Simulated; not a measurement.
# How the lattice of ZrSi takes up heat

ZrSi (space group Fm3̄m, No. 225); a = 5.342 Å. The phonons behind the curve were computed with PBEsol by linear response on a 4 × 4 × 4 mesh of wavevectors (a plane-wave cutoff of 420 eV and 16 × 16 × 16 k-points), at the computed lattice constants.

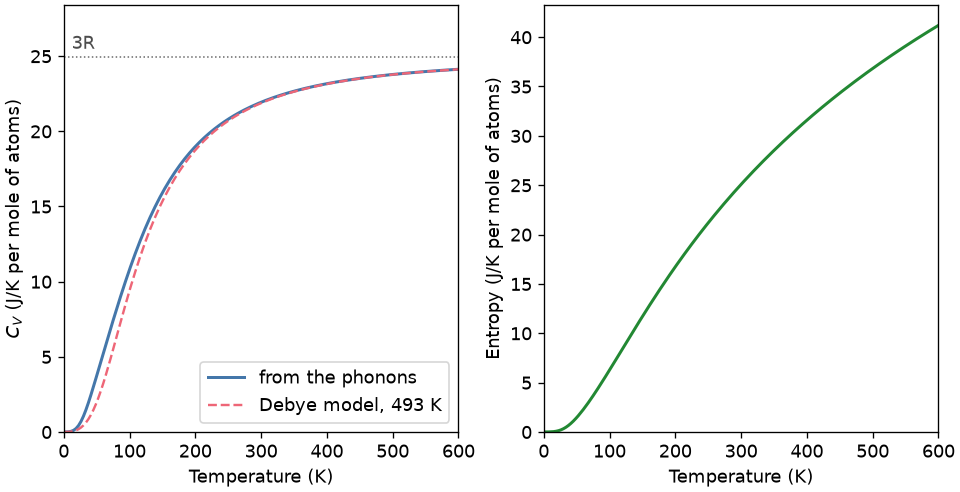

At 300 K the heat capacity is 21.9 J/K per mole of atoms, 88 % of the classical 3R = 24.9. It passes half of the classical value at 114 K. The highest phonon frequency is 362 cm⁻¹, which corresponds to 521 K: far below that temperature the stiffest modes are hardly excited. The dashed line is a Debye model with 493 K, taken from the second moment of the spectrum. It departs most near 64 K, where it is 2.0 J/K lower than the sum over the computed modes. The vibrational entropy at 300 K is 25.1 J/K per mole of atoms. The calculation is harmonic and at constant volume, so a measured heat capacity at constant pressure lies somewhat higher at high temperature.

The structure was drawn up for calculations; no measured crystal of this kind stands behind it.

Measured cost: 5 min on 4 threads of Arm Neoverse V2, shared host (DFPT phonons, PBEsol, ZrSi, 2 atoms, k-mesh 16×16×16, cutoff 420 eV, q-mesh 4×4×4).
